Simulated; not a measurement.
# BClH₄SSi with the probe Li+: a probe moved round a molecule

A grid of calculations on BClH₄SSi (SMILES [SiH3]SBCl) with the probe Li+, to see where the energy is lowest and how it rises around there.

The runs use an electronic-structure code; RKS B3LYP-D4/def2-SVP.

## Step 1: The system as given

SMILES `[SiH3]SBCl`, 8 atoms, charge 0, spin multiplicity 1.

Atoms are counted from 1 here; the program's logs count them from 0.

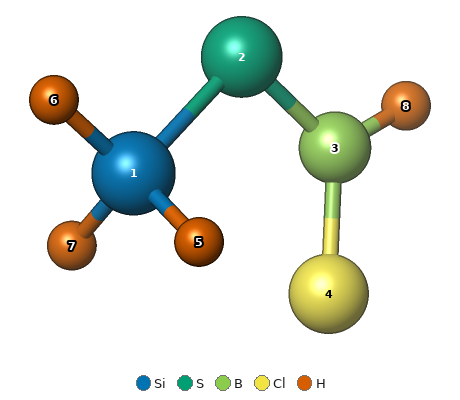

Start geometry, drawn with silicon blue, sulfur teal, boron green, chlorine yellow, hydrogen orange; atoms are numbered from 1 in the order of the file.

Coordinates:

| atom | x (Å) | y (Å) | z (Å) |
| --- | --- | --- | --- |
| Si1 | -0.01656 | 1.31112 | 0.32071 |
| S2 | 1.33720 | -0.27241 | -0.35922 |
| B3 | 0.25026 | -1.69479 | -0.46492 |
| Cl4 | -1.47089 | -1.64434 | -0.07467 |
| H5 | -0.58859 | 0.97837 | 1.66660 |
| H6 | 0.86297 | 2.52266 | 0.41916 |
| H7 | -1.10642 | 1.54494 | -0.68256 |
| H8 | 0.73203 | -2.74555 | -0.82509 |

This geometry comes from a loose relaxation at PBE in a small basis, which is not shown.

## Step 2: The minimum at this level

input.yaml

```yaml
crystal:
  periodic: [false, false, false]
  atoms:
    - { symbol: Si, position_ang: [-0.016557, 1.311116, 0.32071] }
    - { symbol: S, position_ang: [1.337201, -0.272409, -0.359222] }
    - { symbol: B, position_ang: [0.250257, -1.694791, -0.464922] }
    - { symbol: Cl, position_ang: [-1.470887, -1.644335, -0.074671] }
    - { symbol: H, position_ang: [-0.588594, 0.978374, 1.666602] }
    - { symbol: H, position_ang: [0.862972, 2.522656, 0.419157] }
    - { symbol: H, position_ang: [-1.106423, 1.544938, -0.682565] }
    - { symbol: H, position_ang: [0.732031, -2.74555, -0.825089] }
basis:
  gaussian: { orbitals: def2-SVP }
hamiltonian:
  xc: { name: B3LYP }
  dispersion: d4
output:
  forces: true
relax:
  f_tol: 0.003
  max_steps: 120
```

Started as:

```bash
dft run input.yaml --threads 1 --pin off --max-ram 2560MiB --backend cpu --events-out ev --progress --plain --runs-dir out
```

The program printed, shortened:

```text
Warning: RAYON_NUM_THREADS=1 ignored (pool sized by the plan → 1); use --threads N
[...]
Functional definition: B3LYP
[...]
905 factors; integrals over basis functions are off by at most 3.6e-4 eV
[...]
mean field -31970.49497899 eV, -1174.8940200980 hartree, gradient 4.0e-5 eV, S^2 0.000000; 0 other end points of the search recorded, 0 dependent functions left out
[...]
reference -31970.49522814 eV, -1174.8940292541 hartree; 28, 28 occupied and 60, 60 virtual orbitals, 905 factors
relax step   1: F+E_penalty+E_count = -31970.86372751 eV  Δ(F+E_penalty+E_count) = +0.000e0 eV  max|allowed force component| = 2.284e-1 eV/Å  Δτ_max = 0.0000 Å  (25 SCF iters, accepted)
[...]
relax step   5: F+E_penalty+E_count = -31970.87171548 eV  Δ(F+E_penalty+E_count) = -1.019e-4 eV  max|allowed force component| = 6.980e-3 eV/Å  Δτ_max = 0.0039 Å  (22 SCF iters, accepted)
[...]
relax step   6: F+E_penalty+E_count = -31970.87171746 eV  Δ(F+E_penalty+E_count) = -1.981e-6 eV  max|allowed force component| = 2.101e-3 eV/Å  Δτ_max = 0.0011 Å  (20 SCF iters, accepted)
905 factors; integrals over basis functions are off by at most 3.4e-4 eV
mean field -31970.50450529 eV, -1174.8943701832 hartree, gradient 5.4e-5 eV, S^2 0.000000; 1 other end points of the search recorded, 0 dependent functions left out
[...]
reference -31970.50475410 eV, -1174.8943793269 hartree; 28, 28 occupied and 60, 60 virtual orbitals, 905 factors
Total energy: -31970.87196627 eV, -1174.9078741251 hartree
Atom 0 at    -0.016642     1.321247     0.323158 Å, force     0.000151    -0.000062    -0.000060 eV/Å
Atom 1 at     1.319924    -0.272721    -0.356167 Å, force     0.000209    -0.000159    -0.000230 eV/Å
Atom 2 at     0.249106    -1.703350    -0.466668 Å, force    -0.000475     0.002101     0.000587 eV/Å
Atom 3 at    -1.473150    -1.678289    -0.081498 Å, force    -0.000335    -0.000970    -0.000193 eV/Å
Atom 4 at    -0.585270     0.997696     1.657188 Å, force     0.000007    -0.000249     0.000200 eV/Å
Atom 5 at     0.865574     2.514889     0.417217 Å, force     0.000347    -0.000232    -0.000039 eV/Å
Atom 6 at    -1.097266     1.559403    -0.668396 Å, force    -0.000135    -0.000100    -0.000273 eV/Å
Atom 7 at     0.737724    -2.738876    -0.824834 Å, force     0.000230    -0.000327     0.000008 eV/Å
Dipole moment:    -0.069849     0.185767     0.060273 e Å
```

It took 26 s on 1 thread of Arm Neoverse V2, shared host; peak memory 0.18 GiB.

Relaxation path:

| step | energy from step 1 (eV) | largest force component (eV/Å) |
| --- | --- | --- |
| 1 | 0.0000 | 0.2284 |
| 2 | -0.0063 | 0.0765 |
| 3 | -0.0079 | 0.0280 |
| 4 | -0.0079 | 0.0348 |
| 5 | -0.0080 | 0.0070 |
| 6 | -0.0080 | 0.0021 |

Close pairs (by a distance rule), those that changed most:

| bond | before (Å) | after (Å) | change (Å) |
| --- | --- | --- | --- |
| Si1–H5 | 1.500 | 1.486 | -0.014 |
| Si1–H7 | 1.500 | 1.486 | -0.014 |
| Si1–H6 | 1.500 | 1.487 | -0.013 |
| B3–H8 | 1.211 | 1.200 | -0.011 |
| Si1–S2 | 2.191 | 2.188 | -0.003 |
| S2–B3 | 1.793 | 1.790 | -0.003 |
| B3–Cl4 | 1.766 | 1.765 | -0.001 |

## Step 3: The part Li+ alone, at the geometry typed

input.yaml

```yaml
crystal:
  periodic: [false, false, false]
  atoms:
    - { symbol: Li, position_ang: [0.0, 0.0, 0.0] }
total_charge: 1
basis:
  gaussian: { orbitals: def2-SVP }
hamiltonian:
  xc: { name: B3LYP }
```

Started as:

```bash
dft run input.yaml --threads 1 --pin off --max-ram 2560MiB --backend cpu --events-out ev --progress --plain --runs-dir out
```

The program printed:

```text
Warning: RAYON_NUM_THREADS=1 ignored (pool sized by the plan → 1); use --threads N
Engine: dft, aarch64-unknown-linux-gnu
Functional definition: B3LYP
  parameter a0 = 0.2
  parameter ax = 0.72
  parameter ac = 0.81
  exchange = (1 - a0 - ax)*slater_x + ax*b88_x + a0*exact_x
  correlation = (1 - ac)*vwn_rpa_c + ac*lyp_c
37 factors; integrals over basis functions are off by at most 3.2e-5 eV
mean field evaluation 1: about -198.1382 eV, gradient 1.2e-2 eV
mean field evaluation 2: about -198.1382 eV, gradient 1.2e-2 eV
mean field evaluation 4: about -198.1382 eV, gradient 1.4e-4 eV
mean field -198.13824186 eV, -7.2814460854 hartree, gradient 1.6e-6 eV, S^2 0.000000; 0 other end points of the search recorded, 0 dependent functions left out
reference -198.13832803 eV, -7.2814492521 hartree; 1, 1 occupied and 8, 8 virtual orbitals, 37 factors
Total energy: -198.13832803 eV, -7.2814492521 hartree
```

It took 0.12 s on 1 thread of Arm Neoverse V2, shared host; peak memory 0.059 GiB.

## Step 4: Plan of the scan

The probe is moved over the plane through the molecule's long axis and the normal of its main plane (x and y are the axes of that plane, centred on the molecule).

First coordinate, x of the probe's Li atom: 23 values from −6.6 Å. Second coordinate, z of the probe's Li atom: 15 values from −4.2 Å.

Nothing else is relaxed (molecule and probe rigid). Energies count from molecule and probe far apart, each relaxed in its own basis (no counterpoise correction). Points are written as (first, second).

The probe Li+ moves over a plane: the plane through the molecule's long axis and the normal of its main plane. The molecule is turned into the frame of its main axes, as the inputs below show.

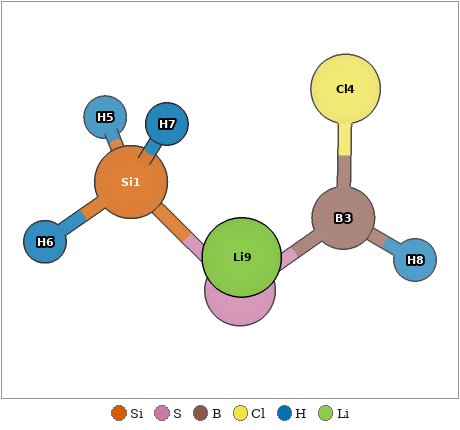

The geometry at (−1.8 Å, 3.6 Å).

Below, 3 of the grid's runs; all are launched alike.

## Step 5: Point (−1.8 Å, 3.6 Å)

input.yaml

```yaml
crystal:
  periodic: [false, false, false]
  atoms:
    - { symbol: Si, position_ang: [-1.720813, 0.941697, 4.2e-05] }
    - { symbol: S, position_ang: [-0.839553, -1.061302, -8.9e-05] }
    - { symbol: B, position_ang: [0.923089, -0.747211, 0.000108] }
    - { symbol: Cl, position_ang: [1.637277, 0.866816, -6.2e-05] }
    - { symbol: H, position_ang: [-1.329317, 1.688421, -1.223392] }
    - { symbol: H, position_ang: [-3.1866, 0.689897, 0.000454] }
    - { symbol: H, position_ang: [-1.328666, 1.688465, 1.223237] }
    - { symbol: H, position_ang: [1.658137, -1.695394, 0.000383] }
    - { symbol: Li, position_ang: [-1.8, 0.0, 3.6] }
total_charge: 1
basis:
  gaussian: { orbitals: def2-SVP }
hamiltonian:
  xc: { name: B3LYP }
  dispersion: d4
output:
  forces: true
```

Started as:

```bash
dft run input.yaml --threads 1 --pin off --max-ram 2560MiB --backend cpu --events-out ev --progress --plain --runs-dir out
```

The program printed, shortened:

```text
Warning: RAYON_NUM_THREADS=1 ignored (pool sized by the plan → 1); use --threads N
[...]
Functional definition: B3LYP
[...]
964 factors; integrals over basis functions are off by at most 1.3e-3 eV
[...]
mean field -32168.90826977 eV, -1182.1855740448 hartree, gradient 4.0e-5 eV, S^2 0.000000; 0 other end points of the search recorded, 0 dependent functions left out
[...]
reference -32168.90860179 eV, -1182.1855862465 hartree; 29, 29 occupied and 68, 68 virtual orbitals, 964 factors
Total energy: -32169.43359267 eV, -1182.2048793053 hartree
Atom 0 at    -1.720813     0.941697     0.000042 Å, force    -0.052326    -0.045585    -0.812553 eV/Å
Atom 1 at    -0.839553    -1.061302    -0.000089 Å, force    -0.490746    -0.008220     0.448807 eV/Å
Atom 2 at     0.923089    -0.747211     0.000108 Å, force     0.659536     0.220622    -0.039175 eV/Å
Atom 3 at     1.637277     0.866816    -0.000062 Å, force    -0.185934    -0.196945     0.035148 eV/Å
Atom 4 at    -1.329317     1.688421    -1.223392 Å, force     0.015996     0.041505     0.164565 eV/Å
Atom 5 at    -3.186600     0.689897     0.000454 Å, force     0.009424    -0.008340     0.172534 eV/Å
Atom 6 at    -1.328666     1.688465     1.223237 Å, force     0.004001     0.003356     0.397019 eV/Å
Atom 7 at     1.658137    -1.695394     0.000383 Å, force    -0.082298     0.015142     0.005689 eV/Å
Atom 8 at    -1.800000     0.000000     3.600000 Å, force     0.122347    -0.021536    -0.372034 eV/Å
Dipole moment:    -1.478253     0.015341     2.955020 e Å
```

Run time: 4.7 s. Hardware: 1 thread of Arm Neoverse V2, shared host; peak memory 0.2 GiB.

On the map this point reads −41 kJ/mol.

## Step 6: Grid point (−6.0 Å, 0.0 Å)

input.yaml, as its differences from that of step 5:

```diff
@@ -11,3 +11,3 @@
     - { symbol: H, position_ang: [1.658137, -1.695394, 0.000383] }
-    - { symbol: Li, position_ang: [-1.8, 0.0, 3.6] }
+    - { symbol: Li, position_ang: [-6.0, 0.0, 0.0] }
 total_charge: 1
```

Started as:

```bash
dft run input.yaml --threads 1 --pin off --max-ram 2560MiB --backend cpu --events-out ev --progress --plain --runs-dir out
```

The program printed, shortened:

```text
Warning: RAYON_NUM_THREADS=1 ignored (pool sized by the plan → 1); use --threads N
[...]
Functional definition: B3LYP
[...]
966 factors; integrals over basis functions are off by at most 1.3e-3 eV
[...]
mean field -32168.80999737 eV, -1182.1819626009 hartree, gradient 2.3e-5 eV, S^2 0.000000; 0 other end points of the search recorded, 0 dependent functions left out
[...]
reference -32168.81033002 eV, -1182.1819748254 hartree; 29, 29 occupied and 68, 68 virtual orbitals, 966 factors
Total energy: -32169.24438254 eV, -1182.1979259612 hartree
Atom 0 at    -1.720813     0.941697     0.000042 Å, force     1.128224    -0.057716    -0.000174 eV/Å
Atom 1 at    -0.839553    -1.061302    -0.000089 Å, force    -0.526085     0.013702     0.000135 eV/Å
Atom 2 at     0.923089    -0.747211     0.000108 Å, force     0.462623     0.246102     0.000064 eV/Å
Atom 3 at     1.637277     0.866816    -0.000062 Å, force    -0.182527    -0.150902     0.000047 eV/Å
Atom 4 at    -1.329317     1.688421    -1.223392 Å, force    -0.221340     0.003333    -0.002349 eV/Å
Atom 5 at    -3.186600     0.689897     0.000454 Å, force    -0.613305    -0.098106    -0.000041 eV/Å
Atom 6 at    -1.328666     1.688465     1.223237 Å, force    -0.221356     0.003372     0.002424 eV/Å
Atom 7 at     1.658137    -1.695394     0.000383 Å, force    -0.101063    -0.001659    -0.000149 eV/Å
Atom 8 at    -6.000000     0.000000     0.000000 Å, force     0.274829     0.041873     0.000043 eV/Å
Dipole moment:    -5.162557     0.002444     0.000009 e Å
```

Run time: 4.5 s. Hardware: 1 thread of Arm Neoverse V2, shared host; peak memory 0.19 GiB.

That is −23 kJ/mol from the zero.

## Step 7: Grid point (3.6 Å, 0.6 Å)

input.yaml, as its differences from that of step 6:

```diff
@@ -11,3 +11,3 @@
     - { symbol: H, position_ang: [1.658137, -1.695394, 0.000383] }
-    - { symbol: Li, position_ang: [-6.0, 0.0, 0.0] }
+    - { symbol: Li, position_ang: [3.6, 0.0, 0.6] }
 total_charge: 1
```

Started as:

```bash
dft run input.yaml --threads 1 --pin off --max-ram 2560MiB --backend cpu --events-out ev --progress --plain --runs-dir out
```

The program printed, shortened:

```text
Warning: RAYON_NUM_THREADS=1 ignored (pool sized by the plan → 1); use --threads N
[...]
Functional definition: B3LYP
[...]
964 factors; integrals over basis functions are off by at most 1.3e-3 eV
[...]
mean field -32169.58363414 eV, -1182.2103932278 hartree, gradient 5.7e-5 eV, S^2 0.000000; 0 other end points of the search recorded, 0 dependent functions left out
[...]
reference -32169.58398037 eV, -1182.2104059513 hartree; 29, 29 occupied and 68, 68 virtual orbitals, 964 factors
Total energy: -32169.97815901 eV, -1182.2248917492 hartree
Atom 0 at    -1.720813     0.941697     0.000042 Å, force    -0.710269     0.565117    -0.025469 eV/Å
Atom 1 at    -0.839553    -1.061302    -0.000089 Å, force     1.045179    -0.061245    -0.004169 eV/Å
Atom 2 at     0.923089    -0.747211     0.000108 Å, force    -1.600228    -1.166518    -0.062163 eV/Å
Atom 3 at     1.637277     0.866816    -0.000062 Å, force     0.385386     1.055724    -0.012579 eV/Å
Atom 4 at    -1.329317     1.688421    -1.223392 Å, force     0.134538    -0.106133     0.007011 eV/Å
Atom 5 at    -3.186600     0.689897     0.000454 Å, force     0.123266    -0.079705     0.004303 eV/Å
Atom 6 at    -1.328666     1.688465     1.223237 Å, force     0.136226    -0.107549     0.002610 eV/Å
Atom 7 at     1.658137    -1.695394     0.000383 Å, force     0.244893     0.016000     0.062831 eV/Å
Atom 8 at     3.600000     0.000000     0.600000 Å, force     0.241008    -0.115691     0.027624 eV/Å
Dipole moment:     2.518210    -0.014835     0.446566 e Å
```

Wall time 4.6 s (1 thread of Arm Neoverse V2, shared host); peak memory 0.19 GiB.

That is −93 kJ/mol from the zero.

## Step 8: All points together

290 points were computed, and 55 have no value (skipped by design, atoms too close, or no result). Energies in kJ/mol, from molecule and probe far apart, each relaxed in its own basis (no counterpoise correction); the table lists every other line.

```csv
"z of the probe's Li atom (Å) ↓, x of the probe's Li atom (Å) →",−6.6,−5.4,−4.2,−3.0,−1.8,−0.6,0.6,1.8,3.0,4.2,5.4,6.6
4.2,0,−2,−6,−14,−23,−27,−24,−21,−16,−11,−7,−4
3.6,0,−4,−12,−25,−41,−48,−43,−37,−29,−17,−9,−5
3.0,−2,−8,−21,−40,−61,−75,−70,−61,−48,−28,−13,−7
2.4,−3,−14,−34,−42,−59,−78,−71,−68,−70,−42,−18,−8
1.8,−6,−23,−48,−39,7,−30,−37,−32,−83,−59,−24,−10
1.2,−8,−32,−46,63,–,–,–,–,−68,−74,−30,−11
0.6,−10,−40,−12,–,–,–,–,–,–,−80,−34,−12
0.0,−11,−43,–,–,–,–,–,–,–,−83,−36,−12
−0.6,−10,−40,−12,–,–,–,–,–,–,−80,−34,−12
−1.2,−8,−32,−46,63,–,–,–,–,−68,−74,−30,−11
−1.8,−6,−23,−48,−39,7,−30,−37,−32,−83,−59,−24,−10
−2.4,−3,−14,−34,−42,−59,−78,−71,−68,−70,−42,−18,−8
−3.0,−2,−8,−21,−40,−61,−75,−70,−61,−48,−28,−13,−7
−3.6,0,−4,−12,−25,−41,−48,−43,−37,−29,−17,−9,−5
−4.2,0,−2,−6,−14,−23,−27,−24,−21,−16,−11,−7,−4
```

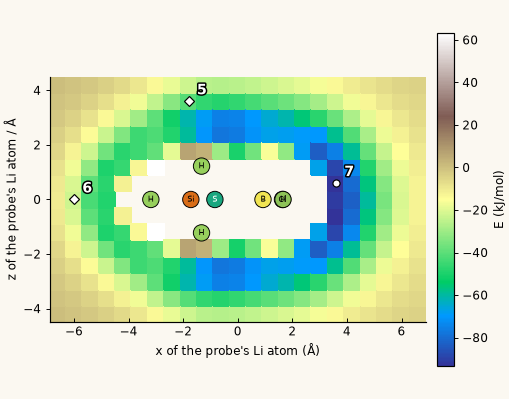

The map; numbers mark the steps of this session that print a point's run. The picture shows one coloured cell a grid point, labelled circles for the molecule's atoms, projected on the plane, blanks where no value was computed.

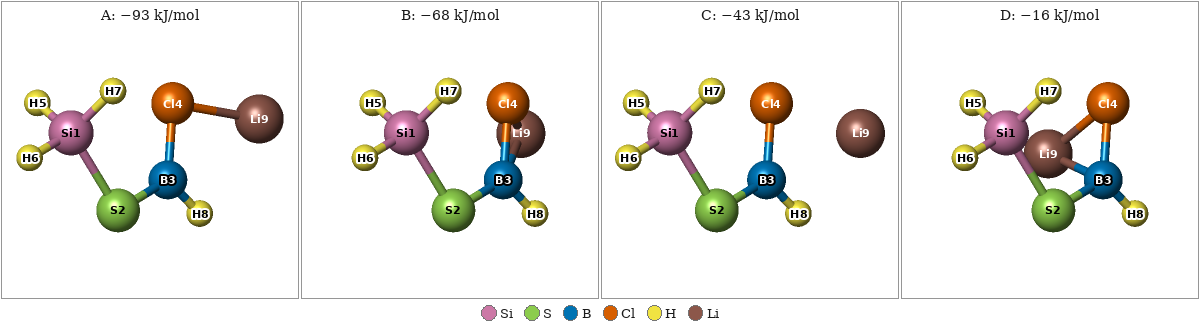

Structures on the grid, at one scale: A at (3.6 Å, 0.6 Å); B at (3.0 Å, −1.2 Å); C at (0.6 Å, 3.6 Å); D at (1.2 Å, −1.8 Å).

The largest force on an atom (eV/Å) at each point:

```tsv
z of the probe's Li atom (Å) ↓, x of the probe's Li atom (Å) →	−6.6	−5.4	−4.2	−3.0	−1.8	−0.6	0.6	1.8	3.0	4.2	5.4	6.6
4.2	0.37	0.45	0.52	0.57	0.61	0.60	0.53	0.47	0.51	0.46	0.38	0.31
3.6	0.43	0.55	0.64	0.72	0.82	0.79	0.68	0.64	0.72	0.60	0.46	0.35
3.0	0.50	0.68	0.85	0.96	1.48	1.21	0.89	0.99	1.03	0.78	0.55	0.40
2.4	0.58	0.85	1.18	1.63	1.81	1.60	1.19	1.53	1.43	0.99	0.64	0.44
1.8	0.67	1.08	1.88	2.43	4.52	2.82	2.68	2.63	1.86	1.21	0.74	0.48
1.2	0.75	1.31	2.01	5.22	–	–	–	–	2.23	1.40	0.83	0.52
0.6	0.81	1.48	2.56	–	–	–	–	–	–	1.54	0.88	0.54
0.0	0.83	1.55	–	–	–	–	–	–	–	1.59	0.90	0.55
−0.6	0.81	1.48	2.55	–	–	–	–	–	–	1.54	0.88	0.54
−1.2	0.75	1.31	2.01	5.22	–	–	–	–	2.23	1.40	0.83	0.52
−1.8	0.67	1.08	1.88	2.43	4.51	2.82	2.68	2.62	1.86	1.21	0.74	0.48
−2.4	0.58	0.85	1.18	1.63	1.81	1.60	1.19	1.53	1.43	0.99	0.64	0.44
−3.0	0.50	0.68	0.85	0.96	1.48	1.21	0.89	0.99	1.03	0.78	0.55	0.40
−3.6	0.43	0.55	0.64	0.72	0.82	0.79	0.68	0.64	0.72	0.60	0.46	0.35
−4.2	0.37	0.45	0.52	0.57	0.61	0.60	0.53	0.47	0.51	0.46	0.38	0.31
```

## Step 9: Outcome

```
                                            quantity                                                                         value
                                        lowest point                           (3.6 Å, 0.6 Å) [nearest 1 Cl at 2.23 Å], −93 kJ/mol
highest computed point (blank points may lie higher)                                  (−3.0 Å, 1.2 Å), 157 kJ/mol above the lowest
                     largest force on an atom (eV/Å)  0.31 at (6.6 Å, −4.2 Å) to 5.22 at (−3.0 Å, 1.2 Å); 1.98 at the lowest point
                             time for the whole task                                               23 min on 1 thread, shared host
```

What this shows: The lowest computed point is at (3.6 Å, 0.6 Å) [nearest 1 Cl at 2.23 Å], −93 kJ/mol from molecule and probe far apart, each relaxed in its own basis (no counterpoise correction). The grid is coarse, so the lowest point of the scanned range may lie between grid points; coordinates that were held can hide deeper minima. The highest computed point, (−3.0 Å, 1.2 Å) [nearest 1 H at 1.40 Å], lies 157 kJ/mol above the lowest. Between some neighbouring points the energy changes steeply, from close contacts of the rigid frames or a change of state; the map doesn't tell which. No counterpoise correction was made, so wells between separate parts tend to come out somewhat too deep.
